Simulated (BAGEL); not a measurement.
# HF/cc-pVDZ (density fitting with qzvpp-jkfit) run of Si2H4ClF (SMILES F[SiH2][SiH2]Cl)

What is the electronic atomisation energy of Si2H4ClF at HF/cc-pVDZ (density fitting with qzvpp-jkfit)? 

The results are computed with BAGEL 1.2.2.

17 further runs of the same task are left out: 1 that didn't finish, 16 set aside as unsound or not needed.

### Step 1. Starting point

The species is Si2H4ClF (8 atoms), meant as a singlet with charge 0. As SMILES, `F[SiH2][SiH2]Cl`. The coordinates come from a PBE0-D4/def2-TZVP relaxation. This is one conformer, not always the lowest.

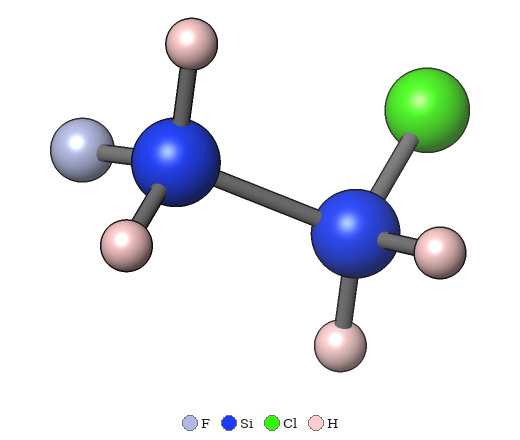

Viewed from a chosen angle; fluorine light blue, silicon blue, chlorine green, hydrogen pink.

### Step 2. A single-point energy at HF/cc-pVDZ (density fitting with qzvpp-jkfit)

job.json reads:

```json
{ "bagel": [

{
  "title": "molecule",
  "basis": "cc-pvdz.json",
  "df_basis": "qzvpp-jkfit",
  "angstrom": "true",
  "geometry": [
    { "atom": "F", "xyz": [      -1.769500,       1.438200,       0.046900 ] },
    { "atom": "Si", "xyz": [      -0.188800,       1.181000,       0.127500 ] },
    { "atom": "Si", "xyz": [       0.236500,      -1.123800,       0.039500 ] },
    { "atom": "Cl", "xyz": [      -0.336000,      -1.852100,      -1.800600 ] },
    { "atom": "H", "xyz": [       0.454900,       1.880200,      -1.013000 ] },
    { "atom": "H", "xyz": [       0.306000,       1.751900,       1.408000 ] },
    { "atom": "H", "xyz": [       1.691600,      -1.373700,       0.207100 ] },
    { "atom": "H", "xyz": [      -0.509700,      -1.867300,       1.084900 ] }
  ]
},

{ "title": "hf" },

{ "title": "print", "file": "orbitals.molden", "orbitals": "true" }

]}
```

The basis set cc-pVDZ is read from a file made from the Basis Set Exchange's data (not shown).

Started as:

```
BAGEL_NUM_THREADS=1 BAGEL job.json > job.out
```

Log:

```text
* using 1 threads per process

  ===============================================================
  ===============================================================

  *** Geometry ***

  { "atom" : "F", "xyz" : [     -3.343870,      2.717804,      0.088628 ] },
  { "atom" : "Si", "xyz" : [     -0.356780,      2.231767,      0.240940 ] },
  { "atom" : "Si", "xyz" : [      0.446920,     -2.123674,      0.074644 ] },
  { "atom" : "Cl", "xyz" : [     -0.634948,     -3.499962,     -3.402641 ] },
  { "atom" : "H", "xyz" : [      0.859636,      3.553063,     -1.914293 ] },
  { "atom" : "H", "xyz" : [      0.578256,      3.310611,      2.660734 ] },
  { "atom" : "H", "xyz" : [      3.196661,     -2.595917,      0.391362 ] },
  { "atom" : "H", "xyz" : [     -0.963193,     -3.528686,      2.050164 ] },

  Number of auxiliary basis functions:      533

  Since a DF basis is specified, we compute 2- and 3-index integrals:
    o Being stored without compression. Storage requirement is 0.033 GB

  Number of basis functions:       88
  Number of electrons      :       58

    * METHOD: MOLECULE                             0.22

  *** RHF ***

  === Nuclear Repulsion ===
   269.2728270419

      * DIIS with orbital gradients will be used.

  === RHF iteration (cc-pvdz.json) ===
      0      -1139.08427876          0.01073282           0.08
      1      -1139.18685440          0.00687476           0.08
      2      -1139.23032672          0.00117749           0.08
      3      -1139.23188656          0.00018212           0.07
      4      -1139.23192803          0.00004616           0.08
      5      -1139.23193064          0.00000977           0.08
      6      -1139.23193078          0.00000331           0.08
      7      -1139.23193079          0.00000093           0.08
      8      -1139.23193079          0.00000033           0.08
      9      -1139.23193079          0.00000011           0.08
     10      -1139.23193079          0.00000004           0.07
     11      -1139.23193079          0.00000001           0.08
    * SCF iteration converged.

    * Permanent dipole moment:
           (   -0.735017,    -0.138124,    -0.570350) a.u.

    * METHOD: HF                                   1.12

    * METHOD: PRINT                                0.01

  ===============================================================
```

It took 1.7 s on 1 thread of Intel Xeon 6975P-C (Granite Rapids), shared host; peak memory 0.14 GiB.

### Step 3. The Cl atom

hf.json reads:

```json
{ "bagel" : [

{
  "title" : "molecule",
  "basis" : "cc-pvdz.json",
  "df_basis" : "qzvpp-jkfit",
  "angstrom" : "true",
  "geometry" : [
    { "atom" : "Cl", "xyz" : [       0.000000,       0.000000,       0.000000 ] }
  ]
},

{
  "title" : "uhf",
  "nopen" : 1
},

{
  "title" : "print",
  "file" : "orbitals.molden",
  "orbitals" : "true"
}

]}
```

The basis set cc-pVDZ is read from a file made from the Basis Set Exchange's data (not shown).

Started as:

```
BAGEL_NUM_THREADS=1 BAGEL hf.json > hf.out
```

Log:

```text
* using 1 threads per process

  ===============================================================
  ===============================================================

  *** Geometry ***

  { "atom" : "Cl", "xyz" : [      0.000000,      0.000000,      0.000000 ] },

  Number of auxiliary basis functions:      128

  Since a DF basis is specified, we compute 2- and 3-index integrals:
    o Being stored without compression. Storage requirement is 0.000 GB

  Number of basis functions:       18
  Number of electrons      :       17

    * METHOD: MOLECULE                             0.01

  *** Open-shell HF ***

  === Nuclear Repulsion ===
     0.0000000000

      * DIIS with orbital gradients will be used.

  === UHF iteration (cc-pvdz.json) ===
      0       -459.46396802          0.00636220           0.00
      1       -459.47052491          0.00128800           0.00
      2       -459.47107033          0.00034189           0.00
      3       -459.47112938          0.00011688           0.00
      4       -459.47113603          0.00002357           0.00
      5       -459.47113614          0.00000158           0.00
      6       -459.47113615          0.00000009           0.00
      7       -459.47113615          0.00000005           0.00
      8       -459.47113615          0.00000001           0.00
    * SCF iteration converged.

    * S^2 (UHF) is 0.7557

    * Permanent dipole moment:
           (   -0.000000,     0.000000,    -0.000000) a.u.

    * METHOD: UHF                                  0.02

    * METHOD: PRINT                                0.00

  ===============================================================
```

Wall time 0.34 s (1 thread of Intel Xeon 6975P-C (Granite Rapids), shared host).

### Step 4. The F atom at the same level

input.json reads:

```json
{ "bagel": [

{
  "title": "molecule",
  "basis": "cc-pvdz.json",
  "df_basis": "qzvpp-jkfit",
  "angstrom": true,
  "geometry": [
    { "atom": "F", "xyz": [    0.000000,    0.000000,    0.000000 ] }
  ]
},
{ "title": "uhf", "nopen": 1 },
{ "title": "print", "file": "orbitals.molden", "orbitals": true }

]}
```

The basis set cc-pVDZ is read from a file made from the Basis Set Exchange's data (not shown).

Run the same way, it converges to -99.37523 Eh (log not shown).

### Step 5. The H atom

input.json reads:

```json
{ "bagel" : [

{
  "title" : "molecule",
  "basis" : "cc-pvdz.json",
  "df_basis" : "qzvpp-jkfit",
  "angstrom" : "true",
  "geometry" : [
    { "atom" : "H", "xyz" : [    0.000000,    0.000000,    0.000000 ] }
  ]
},
{
  "title" : "uhf",
  "nopen" : 1
},
{
  "title" : "print",
  "file" : "orbitals.molden",
  "orbitals" : "true"
}

]}
```

The basis set cc-pVDZ is read from a file made from the Basis Set Exchange's data (not shown).

Run the same way, it converges to -0.49928 Eh (log not shown).

### Step 6. The Si atom at the same level

hf.json reads:

```json
{ "bagel" : [

{
  "title" : "molecule",
  "basis" : "cc-pvdz.json",
  "df_basis" : "qzvpp-jkfit",
  "angstrom" : true,
  "geometry" : [
    { "atom" : "Si", "xyz" : [       0.000000,       0.000000,       0.000000 ] }
  ]
},

{
  "title" : "uhf",
  "nopen" : 2
},

{
  "title" : "print",
  "file" : "orbitals.molden",
  "orbitals" : true
}

]}
```

The basis set cc-pVDZ is read from a file made from the Basis Set Exchange's data (not shown).

Run the same way, it converges to -288.85008 Eh (log not shown).

### Step 7. Results

Level: HF/cc-pVDZ (density fitting with qzvpp-jkfit).

| quantity | value |
| --- | --- |
| molecule: total energy | -1139.23193 Eh |
| molecule: dipole moment | 2.39 D |
| molecule: HOMO energy | -11.14 eV |
| molecule: LUMO energy | 2.64 eV |
| molecule: HOMO–LUMO gap | 13.78 eV |
| Cl atom: total energy | -459.47114 Eh |
| Cl atom: dipole moment | 0.00 D |
| Cl atom: ⟨S²⟩ | 0.756 |
| F atom: total energy | -99.37523 Eh |
| F atom: dipole moment | 0.00 D |
| F atom: ⟨S²⟩ | 0.752 |
| H atom: total energy | -0.49928 Eh |
| H atom: dipole moment | 0.00 D |
| H atom: ⟨S²⟩ | 0.750 |
| Si atom: total energy | -288.85008 Eh |
| Si atom: dipole moment | 0.00 D |
| Si atom: ⟨S²⟩ | 2.011 |
| electronic atomisation energy | 18.729 eV |

What this shows: Taking the molecule apart into free atoms costs 18.73 eV (1807 kJ/mol), before zero-point energy and without spin-orbit coupling. Hartree–Fock lacks the correlation of the bonding pairs, which as a rule makes this value much too low; in minimal bases other errors can mask that.
